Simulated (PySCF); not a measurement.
# Spin–spin coupling calculation, with input and output: C3H8Se

System: C3H8Se, SMILES CC(C)[SeH].
Method: PBE0/6-311G** indirect spin-spin coupling, non-relativistic, gas phase (PySCF 2.14.0).

The run did not end well. The geometry comes from this level: GFN2-xTB.

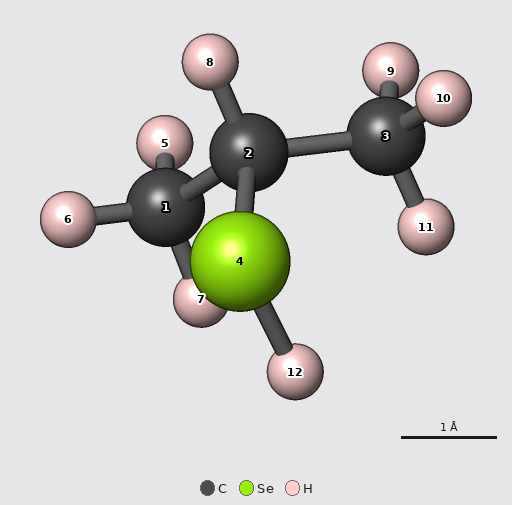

Fig. 1: The structure as given in the input (ball-and-stick view, seen at a tilt; atoms are numbered from 1 in the order of the input). Bond lengths as drawn: C–C 1.52 Å, C–H 1.09 Å, C–Se 2.00 Å and H–Se 1.45 Å.

### Input file
```
{"job": {"kind": "j", "xc": "PBE0", "basis": "6-311G**", "scf": {"diis": false, "max_cycle": 8}}, "charge": 0, "multiplicity": 1}
C     -0.743221    -1.114628     0.035189
C      0.112675     0.030067     0.545216
C     -0.096932     1.310947    -0.241160
Se     2.045253    -0.484893     0.528596
H     -1.796962    -0.855389     0.126579
H     -0.559026    -2.021728     0.606892
H     -0.528030    -1.317668    -1.012808
H     -0.082647     0.202394     1.608593
H     -1.134651     1.630207    -0.157453
H      0.540986     2.107156     0.136741
H      0.130647     1.154510    -1.294621
H      2.113107    -0.641662    -0.907789
```

The first line tells a small driver script what to run in PySCF; the rest is the geometry in Å.

Hardware: 1 CPU thread, shared host.

Launched with:
```bash
OMP_NUM_THREADS=1 python <driver script> task.json out
```

### Log
```
final grid: 89680 points
cycle   1  E = -2520.1971740522  dE = -2.683e+00  |g| = 1.688e+00  |ddm| = 2.542e+00
cycle   2  E = -2520.2034864744  dE = -6.312e-03  |g| = 7.017e-01  |ddm| = 5.782e-01
cycle   3  E = -2520.1876805948  dE =  1.581e-02  |g| = 7.167e-01  |ddm| = 5.857e-01
cycle   4  E = -2520.1473143892  dE =  4.037e-02  |g| = 8.160e-01  |ddm| = 7.954e-01
cycle   5  E = -2520.0523336843  dE =  9.498e-02  |g| = 1.063e+00  |ddm| = 1.154e+00
cycle   6  E = -2519.8312761458  dE =  2.211e-01  |g| = 1.422e+00  |ddm| = 1.666e+00
cycle   7  E = -2519.2408003543  dE =  5.905e-01  |g| = 2.194e+00  |ddm| = 2.634e+00
cycle   8  E = -2515.3747200291  dE =  3.866e+00  |g| = 3.611e+00  |ddm| = 7.833e+00
SCF not converged, last energy = -2515.3747200291
```

### Outcome

| quantity | value |
| --- | --- |
| outcome | not converged |
| total energy | −2515.374720 hartree |
| HOMO | 0.07 eV |
| LUMO | 1.25 eV |
| dipole moment | 37.51 D |
| wall time | 13 s |
| peak memory | 0.79 GiB |

Some settings of this run were drawn to be unusual or wrong. The run did not converge. At least one of its steps failed, so the values that rest on that step are not results. Spin–orbit coupling is left out, which matters for the heavy atoms.
